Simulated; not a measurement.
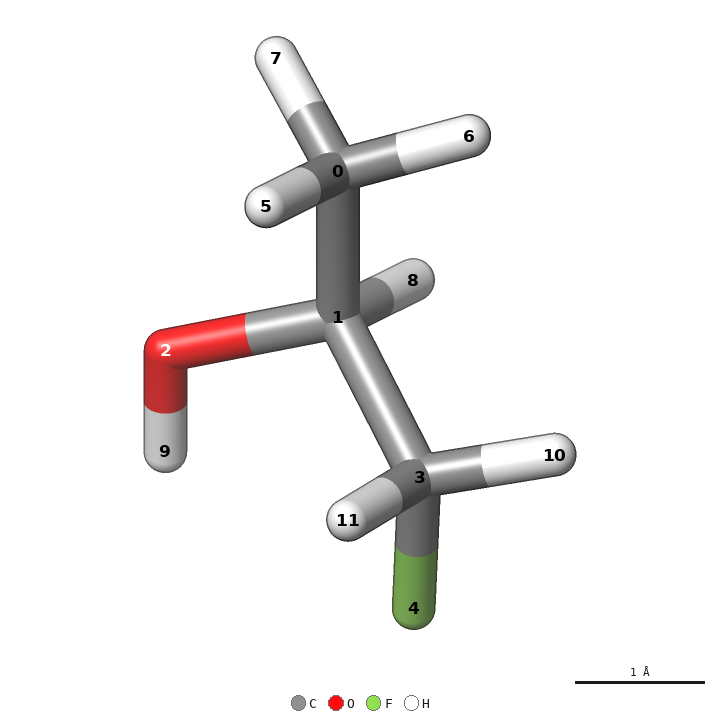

Starting geometry of the run. Atoms are numbered from 0, in the order of the input.

Input:

```yaml
crystal:
  periodic: [false, false, false]
  atoms:
    - {symbol: C, position_ang: [0.287596, 1.281236, -0.487560]}
    - {symbol: C, position_ang: [0.046554, -0.207038, -0.401165]}
    - {symbol: O, position_ang: [-1.237597, -0.471403, -0.924343]}
    - {symbol: C, position_ang: [0.142293, -0.694175, 1.023942]}
    - {symbol: F, position_ang: [-0.110324, -2.060061, 1.054435]}
    - {symbol: H, position_ang: [-0.450683, 1.822735, 0.108558]}
    - {symbol: H, position_ang: [1.287306, 1.538433, -0.131242]}
    - {symbol: H, position_ang: [0.194884, 1.611013, -1.522832]}
    - {symbol: H, position_ang: [0.809195, -0.738764, -0.990971]}
    - {symbol: H, position_ang: [-1.422091, -1.405103, -0.783069]}
    - {symbol: H, position_ang: [1.140448, -0.527262, 1.438839]}
    - {symbol: H, position_ang: [-0.610580, -0.204712, 1.649308]}
basis:
  gaussian: {orbitals: "6-31G*"}
hamiltonian: {xc: {name: BLYP}}
md: {timestep: 0.5 fs, n_steps: 20, ensemble: nvt_nose_hoover, temperature: 700, initial_velocities: maxwell_boltzmann, seed: 447}
```

Command:

```sh
dft run in.yaml --threads 2 --pin off --events-out ev --progress --plain --max-ram 22528MiB --backend cpu
```

Result (its end):

```
mean field -7985.61812561 eV, -293.4660532699 hartree, gradient 1.1e-5 eV, S^2 0.000000; 1 other end points of the search recorded, 0 dependent functions left out
the calculation of the forces begins
reference -7985.61836068 eV, -293.4660619083 hartree; 21, 21 occupied and 68, 68 virtual orbitals, 1076 factors
md step    20: t =    10.00 fs  T =   480.9 K  F+E_penalty+E_count = -7985.61812561 eV  E_kin = 0.621566 eV  conserved = -7984.99808419 eV  (48 SCF iters)
Total energy: -7985.61836068 eV, -293.4660619083 hartree
Atom 0 at     0.345529     1.264328    -0.504136 Å, force    -0.518842     0.956706     0.408531 eV/Å
Atom 1 at     0.067957    -0.191433    -0.350409 Å, force    -1.367625    -0.533294    -1.370004 eV/Å
Atom 2 at    -1.300158    -0.467731    -0.927156 Å, force     1.456525    -0.092916     0.301385 eV/Å
Atom 3 at     0.082096    -0.697895     1.035051 Å, force    -1.906903     1.090488     0.782733 eV/Å
Atom 4 at    -0.063119    -2.053129     1.030010 Å, force     0.394488    -2.061979    -0.039276 eV/Å
Atom 5 at    -0.383813     1.810583     0.147935 Å, force     0.572147     0.145620    -0.318919 eV/Å
Atom 6 at     1.395414     1.533881    -0.279549 Å, force    -0.234893    -0.015409     0.185639 eV/Å
Atom 7 at     0.142973     1.530229    -1.541928 Å, force    -0.058826     0.258750    -0.312740 eV/Å
Atom 8 at     0.821155    -0.763984    -0.899796 Å, force     0.229668    -0.349416    -0.423423 eV/Å
Atom 9 at    -1.318188    -1.447850    -0.826972 Å, force    -0.404284     0.063335    -0.099112 eV/Å
Atom 10 at     0.957502    -0.350424     1.513157 Å, force     1.716682    -0.000496     1.054784 eV/Å
Atom 11 at    -0.791354    -0.345201     1.621091 Å, force     0.121864     0.538611    -0.169598 eV/Å
Dipole moment:     0.297206     0.091415     0.103709 e Å
```

Self-consistency was reached.
